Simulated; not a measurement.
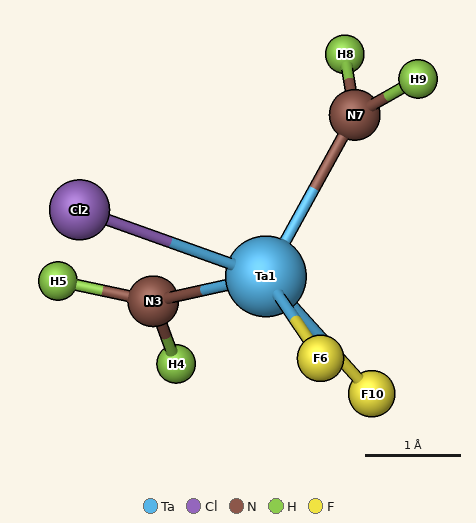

**Figure 1.** The input geometry (ball-and-stick view, seen at a tilt; atoms are numbered from 1 in the order of the input). Sticks mark near contacts. Bond lengths as drawn: Cl–Ta 2.37 Å, F–Ta 1.91 Å, H–N 1.02 to 1.03 Å and N–Ta 1.96 to 1.99 Å.

TaN2H4ClF2: molecular dynamics (part 1 of 5)

System: TaN2H4ClF2.
Method: RKS PBE/def2-SVP.

It belongs to a series of runs on one base structure; here: dynamics from the start. Figures and captions count atoms from 1; the log counts them from 0 in places.

Input file
```yaml
crystal:
  periodic: [false, false, false]
  atoms:
    - { symbol: Ta, position_ang: [-0.067219, 0.165703, 0.089552] }
    - { symbol: Cl, position_ang: [2.173968, 0.936021, 0.236002] }
    - { symbol: "N", position_ang: [0.08114, -0.191202, 2.044368] }
    - { symbol: H, position_ang: [-0.505704, -0.894975, 2.508072] }
    - { symbol: H, position_ang: [0.909048, 0.021825, 2.610378] }
    - { symbol: F, position_ang: [0.348028, -0.597611, -1.609224] }
    - { symbol: "N", position_ang: [-1.055546, 1.845073, -0.106212] }
    - { symbol: H, position_ang: [-1.420413, 2.43405, 0.64916] }
    - { symbol: H, position_ang: [-1.257027, 2.264544, -1.022505] }
    - { symbol: F, position_ang: [-1.471275, -1.12513, 0.21041] }
basis:
  gaussian: { orbitals: def2-SVP }
hamiltonian:
  xc: pbe
md:
  timestep: 1.0
  n_steps: 150
  ensemble: nvt_nose_hoover
  temperature: 500.0
  initial_velocities: maxwell_boltzmann
  seed: 194276
```

Machine: 2 threads of Arm Neoverse V1, 24 GiB of memory available, shared host.

Launched with:
```bash
dft run input.yaml --threads 2 --pin off --max-ram 3072MiB --backend cpu --events-out ev --progress --plain --runs-dir out
```

Log
```
Engine: dft, aarch64-unknown-linux-gnu
Functional definition: PBE
  parameter kappa = 0.804
  parameter beta = 0.06672455060314922
  exchange = pbe_x(kappa = kappa, mu = beta*pi^2/3)
  correlation = pbe_c(beta = beta)
1371 factors; their error is unknown
mean field evaluation 1: about -22518.3858 eV, gradient 9.9e1 eV
mean field evaluation 2: about -22336.8352 eV, gradient 2.6e2 eV
mean field evaluation 4: about -22536.2237 eV, gradient 2.4e1 eV
mean field evaluation 8: about -22537.7076 eV, gradient 3.8e-1 eV
mean field evaluation 16: about -22537.6293 eV, gradient 2.3e-3 eV
mean field -22537.62927995 eV, -828.2425994845 hartree, gradient 6.9e-6 eV, S^2 0.000000; 0 other end points of the search recorded, 0 dependent functions left out
the calculation of the forces begins
reference -22537.62934619 eV, -828.2426019187 hartree; 33, 33 occupied and 93, 93 virtual orbitals, 1371 factors
md step     0: t =     0.00 fs  T =   500.0 K  F+E_penalty+E_count = -22537.62927995 eV  E_kin = 0.517040 eV  conserved = -22537.11223996 eV  (32 SCF iters)
these checks for a lower state are left out or cut short: starts, cluster_reference, orbital_swaps, neighbouring_geometries, increment
1371 factors; their error is unknown
mean field -22537.56068981 eV, -828.2400788431 hartree, gradient 1.4e-5 eV, S^2 0.000000; 0 other end points of the search recorded, 0 dependent functions left out
the calculation of the forces begins
reference -22537.56075587 eV, -828.2400812709 hartree; 33, 33 occupied and 93, 93 virtual orbitals, 1371 factors
md step     1: t =     1.00 fs  T =   439.8 K  F+E_penalty+E_count = -22537.56068981 eV  E_kin = 0.454803 eV  conserved = -22537.10588813 eV  (32 SCF iters)
[... from here on the SCF iterations and repeated set-up lines of each step are left out, up to the last step ...]
md step     2: t =     2.00 fs  T =   345.6 K  F+E_penalty+E_count = -22537.45275949 eV  E_kin = 0.357359 eV  conserved = -22537.09541265 eV  (31 SCF iters)
md step     3: t =     3.00 fs  T =   339.1 K  F+E_penalty+E_count = -22537.44995737 eV  E_kin = 0.350607 eV  conserved = -22537.09939352 eV  (31 SCF iters)
md step     4: t =     4.00 fs  T =   383.9 K  F+E_penalty+E_count = -22537.50411805 eV  E_kin = 0.396995 eV  conserved = -22537.10722141 eV  (31 SCF iters)
md step     5: t =     5.00 fs  T =   376.8 K  F+E_penalty+E_count = -22537.49753410 eV  E_kin = 0.389594 eV  conserved = -22537.10811619 eV  (32 SCF iters)
md step     6: t =     6.00 fs  T =   298.4 K  F+E_penalty+E_count = -22537.41105361 eV  E_kin = 0.308522 eV  conserved = -22537.10279484 eV  (32 SCF iters)
md step     7: t =     7.00 fs  T =   224.3 K  F+E_penalty+E_count = -22537.32739125 eV  E_kin = 0.231993 eV  conserved = -22537.09574970 eV  (32 SCF iters)
md step     8: t =     8.00 fs  T =   239.2 K  F+E_penalty+E_count = -22537.34546785 eV  E_kin = 0.247341 eV  conserved = -22537.09858289 eV  (31 SCF iters)
md step     9: t =     9.00 fs  T =   303.9 K  F+E_penalty+E_count = -22537.42245043 eV  E_kin = 0.314228 eV  conserved = -22537.10883104 eV  (32 SCF iters)
md step    10: t =    10.00 fs  T =   296.2 K  F+E_penalty+E_count = -22537.41537872 eV  E_kin = 0.306327 eV  conserved = -22537.10985307 eV  (32 SCF iters)
md step    11: t =    11.00 fs  T =   209.4 K  F+E_penalty+E_count = -22537.31435236 eV  E_kin = 0.216517 eV  conserved = -22537.09882079 eV  (32 SCF iters)
md step    12: t =    12.00 fs  T =   170.3 K  F+E_penalty+E_count = -22537.27107079 eV  E_kin = 0.176075 eV  conserved = -22537.09614132 eV  (32 SCF iters)
md step    13: t =    13.00 fs  T =   215.5 K  F+E_penalty+E_count = -22537.32588839 eV  E_kin = 0.222846 eV  conserved = -22537.10437841 eV  (33 SCF iters)
md step    14: t =    14.00 fs  T =   249.9 K  F+E_penalty+E_count = -22537.36468142 eV  E_kin = 0.258462 eV  conserved = -22537.10781310 eV  (31 SCF iters)
md step    15: t =    15.00 fs  T =   216.8 K  F+E_penalty+E_count = -22537.32749820 eV  E_kin = 0.224172 eV  conserved = -22537.10520219 eV  (32 SCF iters)
md step    16: t =    16.00 fs  T =   154.2 K  F+E_penalty+E_count = -22537.25585094 eV  E_kin = 0.159504 eV  conserved = -22537.09846925 eV  (32 SCF iters)
md step    17: t =    17.00 fs  T =   152.4 K  F+E_penalty+E_count = -22537.25116682 eV  E_kin = 0.157544 eV  conserved = -22537.09597042 eV  (32 SCF iters)
md step    18: t =    18.00 fs  T =   234.7 K  F+E_penalty+E_count = -22537.34449971 eV  E_kin = 0.242664 eV  conserved = -22537.10449755 eV  (32 SCF iters)
md step    19: t =    19.00 fs  T =   297.6 K  F+E_penalty+E_count = -22537.41554283 eV  E_kin = 0.307693 eV  conserved = -22537.11097284 eV  (33 SCF iters)
md step    20: t =    20.00 fs  T =   268.8 K  F+E_penalty+E_count = -22537.37771589 eV  E_kin = 0.278006 eV  conserved = -22537.10334890 eV  (33 SCF iters)
md step    21: t =    21.00 fs  T =   236.1 K  F+E_penalty+E_count = -22537.33635794 eV  E_kin = 0.244108 eV  conserved = -22537.09637350 eV  (33 SCF iters)
md step    22: t =    22.00 fs  T =   279.9 K  F+E_penalty+E_count = -22537.38708220 eV  E_kin = 0.289391 eV  conserved = -22537.10233843 eV  (32 SCF iters)
md step    23: t =    23.00 fs  T =   339.8 K  F+E_penalty+E_count = -22537.45300320 eV  E_kin = 0.351427 eV  conserved = -22537.10688317 eV  (31 SCF iters)
md step    24: t =    24.00 fs  T =   344.9 K  F+E_penalty+E_count = -22537.45722910 eV  E_kin = 0.356620 eV  conserved = -22537.10666854 eV  (31 SCF iters)
md step    25: t =    25.00 fs  T =   291.5 K  F+E_penalty+E_count = -22537.39782476 eV  E_kin = 0.301425 eV  conserved = -22537.10318130 eV  (33 SCF iters)
md step    26: t =    26.00 fs  T =   232.7 K  F+E_penalty+E_count = -22537.33099223 eV  E_kin = 0.240583 eV  conserved = -22537.09780896 eV  (32 SCF iters)
md step    27: t =    27.00 fs  T =   231.9 K  F+E_penalty+E_count = -22537.33156667 eV  E_kin = 0.239845 eV  conserved = -22537.09969636 eV  (31 SCF iters)
md step    28: t =    28.00 fs  T =   261.3 K  F+E_penalty+E_count = -22537.36972940 eV  E_kin = 0.270166 eV  conserved = -22537.10817831 eV  (33 SCF iters)
md step    29: t =    29.00 fs  T =   227.2 K  F+E_penalty+E_count = -22537.33284829 eV  E_kin = 0.234953 eV  conserved = -22537.10716853 eV  (33 SCF iters)
md step    30: t =    30.00 fs  T =   147.0 K  F+E_penalty+E_count = -22537.23968903 eV  E_kin = 0.152020 eV  conserved = -22537.09746947 eV  (33 SCF iters)
md step    31: t =    31.00 fs  T =   127.6 K  F+E_penalty+E_count = -22537.22011468 eV  E_kin = 0.131985 eV  conserved = -22537.09833769 eV  (33 SCF iters)
md step    32: t =    32.00 fs  T =   169.8 K  F+E_penalty+E_count = -22537.26908708 eV  E_kin = 0.175547 eV  conserved = -22537.10421471 eV  (33 SCF iters)
md step    33: t =    33.00 fs  T =   198.5 K  F+E_penalty+E_count = -22537.29959145 eV  E_kin = 0.205245 eV  conserved = -22537.10562563 eV  (33 SCF iters)
md step    34: t =    34.00 fs  T =   181.5 K  F+E_penalty+E_count = -22537.28046915 eV  E_kin = 0.187733 eV  conserved = -22537.10466436 eV  (33 SCF iters)
md step    35: t =    35.00 fs  T =   136.8 K  F+E_penalty+E_count = -22537.22945186 eV  E_kin = 0.141429 eV  conserved = -22537.10051602 eV  (33 SCF iters)
md step    36: t =    36.00 fs  T =   122.0 K  F+E_penalty+E_count = -22537.21071523 eV  E_kin = 0.126120 eV  conserved = -22537.09756961 eV  (33 SCF iters)
md step    37: t =    37.00 fs  T =   164.2 K  F+E_penalty+E_count = -22537.26035376 eV  E_kin = 0.169776 eV  conserved = -22537.10410777 eV  (32 SCF iters)
md step    38: t =    38.00 fs  T =   187.2 K  F+E_penalty+E_count = -22537.28858042 eV  E_kin = 0.193571 eV  conserved = -22537.10924841 eV  (33 SCF iters)
md step    39: t =    39.00 fs  T =   140.0 K  F+E_penalty+E_count = -22537.23114572 eV  E_kin = 0.144755 eV  conserved = -22537.10131317 eV  (33 SCF iters)
md step    40: t =    40.00 fs  T =   108.1 K  F+E_penalty+E_count = -22537.19306153 eV  E_kin = 0.111751 eV  conserved = -22537.09676990 eV  (34 SCF iters)
md step    41: t =    41.00 fs  T =   148.7 K  F+E_penalty+E_count = -22537.23932363 eV  E_kin = 0.153749 eV  conserved = -22537.10161421 eV  (32 SCF iters)
md step    42: t =    42.00 fs  T =   212.8 K  F+E_penalty+E_count = -22537.30684924 eV  E_kin = 0.220057 eV  conserved = -22537.10367648 eV  (33 SCF iters)
md step    43: t =    43.00 fs  T =   258.2 K  F+E_penalty+E_count = -22537.35339442 eV  E_kin = 0.266983 eV  conserved = -22537.10442791 eV  (32 SCF iters)
md step    44: t =    44.00 fs  T =   273.0 K  F+E_penalty+E_count = -22537.36626370 eV  E_kin = 0.282271 eV  conserved = -22537.10331562 eV  (34 SCF iters)
md step    45: t =    45.00 fs  T =   280.8 K  F+E_penalty+E_count = -22537.36842330 eV  E_kin = 0.290363 eV  conserved = -22537.09877573 eV  (32 SCF iters)
md step    46: t =    46.00 fs  T =   330.4 K  F+E_penalty+E_count = -22537.42007648 eV  E_kin = 0.341708 eV  conserved = -22537.10065259 eV  (32 SCF iters)
md step    47: t =    47.00 fs  T =   392.6 K  F+E_penalty+E_count = -22537.49048078 eV  E_kin = 0.405993 eV  conserved = -22537.10865802 eV  (32 SCF iters)
md step    48: t =    48.00 fs  T =   382.1 K  F+E_penalty+E_count = -22537.47531583 eV  E_kin = 0.395092 eV  conserved = -22537.10643919 eV  (32 SCF iters)
md step    49: t =    49.00 fs  T =   322.5 K  F+E_penalty+E_count = -22537.40429268 eV  E_kin = 0.333445 eV  conserved = -22537.09894529 eV  (31 SCF iters)
md step    50: t =    50.00 fs  T =   297.7 K  F+E_penalty+E_count = -22537.37810894 eV  E_kin = 0.307799 eV  conserved = -22537.10009149 eV  (32 SCF iters)
md step    51: t =    51.00 fs  T =   308.9 K  F+E_penalty+E_count = -22537.39012152 eV  E_kin = 0.319404 eV  conserved = -22537.10217641 eV  (31 SCF iters)
md step    52: t =    52.00 fs  T =   323.0 K  F+E_penalty+E_count = -22537.40398143 eV  E_kin = 0.333987 eV  conserved = -22537.10322905 eV  (32 SCF iters)
md step    53: t =    53.00 fs  T =   316.9 K  F+E_penalty+E_count = -22537.39713420 eV  E_kin = 0.327706 eV  conserved = -22537.10448972 eV  (32 SCF iters)
md step    54: t =    54.00 fs  T =   283.6 K  F+E_penalty+E_count = -22537.35742659 eV  E_kin = 0.293234 eV  conserved = -22537.10099659 eV  (33 SCF iters)
md step    55: t =    55.00 fs  T =   270.3 K  F+E_penalty+E_count = -22537.33832472 eV  E_kin = 0.279542 eV  conserved = -22537.09722182 eV  (32 SCF iters)
md step    56: t =    56.00 fs  T =   312.4 K  F+E_penalty+E_count = -22537.38648550 eV  E_kin = 0.323025 eV  conserved = -22537.10365133 eV  (31 SCF iters)
md step    57: t =    57.00 fs  T =   338.9 K  F+E_penalty+E_count = -22537.41659086 eV  E_kin = 0.350433 eV  conserved = -22537.10833673 eV  (31 SCF iters)
md step    58: t =    58.00 fs  T =   299.1 K  F+E_penalty+E_count = -22537.36709290 eV  E_kin = 0.309257 eV  conserved = -22537.10198722 eV  (31 SCF iters)
md step    59: t =    59.00 fs  T =   253.2 K  F+E_penalty+E_count = -22537.31580533 eV  E_kin = 0.261811 eV  conserved = -22537.09988015 eV  (31 SCF iters)
md step    60: t =    60.00 fs  T =   236.1 K  F+E_penalty+E_count = -22537.29807013 eV  E_kin = 0.244137 eV  conserved = -22537.10138381 eV  (31 SCF iters)
md step    61: t =    61.00 fs  T =   234.9 K  F+E_penalty+E_count = -22537.29487555 eV  E_kin = 0.242947 eV  conserved = -22537.10091343 eV  (31 SCF iters)
md step    62: t =    62.00 fs  T =   241.7 K  F+E_penalty+E_count = -22537.30249402 eV  E_kin = 0.249982 eV  conserved = -22537.10307937 eV  (34 SCF iters)
md step    63: t =    63.00 fs  T =   232.5 K  F+E_penalty+E_count = -22537.29168455 eV  E_kin = 0.240372 eV  conserved = -22537.10348088 eV  (32 SCF iters)
md step    64: t =    64.00 fs  T =   211.7 K  F+E_penalty+E_count = -22537.26363762 eV  E_kin = 0.218948 eV  conserved = -22537.09838496 eV  (32 SCF iters)
md step    65: t =    65.00 fs  T =   237.3 K  F+E_penalty+E_count = -22537.28819029 eV  E_kin = 0.245349 eV  conserved = -22537.09810878 eV  (31 SCF iters)
md step    66: t =    66.00 fs  T =   309.5 K  F+E_penalty+E_count = -22537.36767225 eV  E_kin = 0.320094 eV  conserved = -22537.10479087 eV  (31 SCF iters)
md step    67: t =    67.00 fs  T =   358.7 K  F+E_penalty+E_count = -22537.41597324 eV  E_kin = 0.370964 eV  conserved = -22537.10462858 eV  (32 SCF iters)
md step    68: t =    68.00 fs  T =   372.5 K  F+E_penalty+E_count = -22537.42539483 eV  E_kin = 0.385229 eV  conserved = -22537.10244214 eV  (32 SCF iters)
md step    69: t =    69.00 fs  T =   373.9 K  F+E_penalty+E_count = -22537.42373152 eV  E_kin = 0.386597 eV  conserved = -22537.10214423 eV  (31 SCF iters)
md step    70: t =    70.00 fs  T =   376.3 K  F+E_penalty+E_count = -22537.42107224 eV  E_kin = 0.389170 eV  conserved = -22537.09967916 eV  (31 SCF iters)
md step    71: t =    71.00 fs  T =   399.6 K  F+E_penalty+E_count = -22537.44399535 eV  E_kin = 0.413195 eV  conserved = -22537.10146027 eV  (31 SCF iters)
md step    72: t =    72.00 fs  T =   418.3 K  F+E_penalty+E_count = -22537.46433041 eV  E_kin = 0.432528 eV  conserved = -22537.10551692 eV  (31 SCF iters)
md step    73: t =    73.00 fs  T =   386.8 K  F+E_penalty+E_count = -22537.42684162 eV  E_kin = 0.399995 eV  conserved = -22537.10358240 eV  (32 SCF iters)
md step    74: t =    74.00 fs  T =   331.6 K  F+E_penalty+E_count = -22537.36096893 eV  E_kin = 0.342863 eV  conserved = -22537.09755318 eV  (31 SCF iters)
md step    75: t =    75.00 fs  T =   321.0 K  F+E_penalty+E_count = -22537.34886842 eV  E_kin = 0.331895 eV  conserved = -22537.09890404 eV  (31 SCF iters)
md step    76: t =    76.00 fs  T =   345.9 K  F+E_penalty+E_count = -22537.37662951 eV  E_kin = 0.357665 eV  conserved = -22537.10345366 eV  (33 SCF iters)
md step    77: t =    77.00 fs  T =   354.6 K  F+E_penalty+E_count = -22537.38250678 eV  E_kin = 0.366672 eV  conserved = -22537.10303161 eV  (33 SCF iters)
md step    78: t =    78.00 fs  T =   336.9 K  F+E_penalty+E_count = -22537.36124595 eV  E_kin = 0.348394 eV  conserved = -22537.10273945 eV  (32 SCF iters)
md step    79: t =    79.00 fs  T =   305.0 K  F+E_penalty+E_count = -22537.32243955 eV  E_kin = 0.315439 eV  conserved = -22537.09940350 eV  (31 SCF iters)
md step    80: t =    80.00 fs  T =   298.8 K  F+E_penalty+E_count = -22537.31194525 eV  E_kin = 0.309003 eV  conserved = -22537.09773046 eV  (31 SCF iters)
md step    81: t =    81.00 fs  T =   331.2 K  F+E_penalty+E_count = -22537.34795284 eV  E_kin = 0.342478 eV  conserved = -22537.10277104 eV  (32 SCF iters)
md step    82: t =    82.00 fs  T =   341.4 K  F+E_penalty+E_count = -22537.35945775 eV  E_kin = 0.353015 eV  conserved = -22537.10643427 eV  (33 SCF iters)
md step    83: t =    83.00 fs  T =   285.6 K  F+E_penalty+E_count = -22537.29525049 eV  E_kin = 0.295355 eV  conserved = -22537.10241439 eV  (33 SCF iters)
md step    84: t =    84.00 fs  T =   214.3 K  F+E_penalty+E_count = -22537.21382405 eV  E_kin = 0.221632 eV  conserved = -22537.09674266 eV  (34 SCF iters)
md step    85: t =    85.00 fs  T =   195.4 K  F+E_penalty+E_count = -22537.19476628 eV  E_kin = 0.202050 eV  conserved = -22537.09894937 eV  (32 SCF iters)
md step    86: t =    86.00 fs  T =   212.7 K  F+E_penalty+E_count = -22537.21441436 eV  E_kin = 0.219950 eV  conserved = -22537.10239264 eV  (34 SCF iters)
md step    87: t =    87.00 fs  T =   214.9 K  F+E_penalty+E_count = -22537.21641300 eV  E_kin = 0.222253 eV  conserved = -22537.10388219 eV  (33 SCF iters)
md step    88: t =    88.00 fs  T =   183.7 K  F+E_penalty+E_count = -22537.17835758 eV  E_kin = 0.189921 eV  conserved = -22537.09984798 eV  (34 SCF iters)
md step    89: t =    89.00 fs  T =   172.3 K  F+E_penalty+E_count = -22537.15945439 eV  E_kin = 0.178171 eV  conserved = -22537.09422019 eV  (32 SCF iters)
md step    90: t =    90.00 fs  T =   239.9 K  F+E_penalty+E_count = -22537.23212034 eV  E_kin = 0.248084 eV  conserved = -22537.09875681 eV  (31 SCF iters)
md step    91: t =    91.00 fs  T =   333.7 K  F+E_penalty+E_count = -22537.33365690 eV  E_kin = 0.345112 eV  conserved = -22537.10576404 eV  (33 SCF iters)
md step    92: t =    92.00 fs  T =   364.0 K  F+E_penalty+E_count = -22537.36140794 eV  E_kin = 0.376362 eV  conserved = -22537.10531271 eV  (32 SCF iters)
md step    93: t =    93.00 fs  T =   333.9 K  F+E_penalty+E_count = -22537.32043270 eV  E_kin = 0.345250 eV  conserved = -22537.09850055 eV  (33 SCF iters)
md step    94: t =    94.00 fs  T =   324.7 K  F+E_penalty+E_count = -22537.30594711 eV  E_kin = 0.335720 eV  conserved = -22537.09642709 eV  (31 SCF iters)
md step    95: t =    95.00 fs  T =   363.5 K  F+E_penalty+E_count = -22537.34844400 eV  E_kin = 0.375899 eV  conserved = -22537.10175949 eV  (32 SCF iters)
md step    96: t =    96.00 fs  T =   387.1 K  F+E_penalty+E_count = -22537.37352205 eV  E_kin = 0.400290 eV  conserved = -22537.10573267 eV  (32 SCF iters)
md step    97: t =    97.00 fs  T =   341.1 K  F+E_penalty+E_count = -22537.32030991 eV  E_kin = 0.352709 eV  conserved = -22537.10328312 eV  (31 SCF iters)
md step    98: t =    98.00 fs  T =   264.5 K  F+E_penalty+E_count = -22537.22967486 eV  E_kin = 0.273492 eV  conserved = -22537.09451092 eV  (31 SCF iters)
md step    99: t =    99.00 fs  T =   261.3 K  F+E_penalty+E_count = -22537.22349244 eV  E_kin = 0.270229 eV  conserved = -22537.09389275 eV  (32 SCF iters)
md step   100: t =   100.00 fs  T =   339.3 K  F+E_penalty+E_count = -22537.31004712 eV  E_kin = 0.350867 eV  conserved = -22537.10244283 eV  (32 SCF iters)
md step   101: t =   101.00 fs  T =   393.0 K  F+E_penalty+E_count = -22537.36655598 eV  E_kin = 0.406378 eV  conserved = -22537.10664693 eV  (32 SCF iters)
md step   102: t =   102.00 fs  T =   363.4 K  F+E_penalty+E_count = -22537.32780070 eV  E_kin = 0.375822 eV  conserved = -22537.10174648 eV  (32 SCF iters)
```

Time and hardware: the PBE/def2-SVP dynamics run behind this (10 atoms in its input) took 8.6 min of wall time on 2 threads of Arm Neoverse V1. The machine was shared with other jobs. The program was a development build.
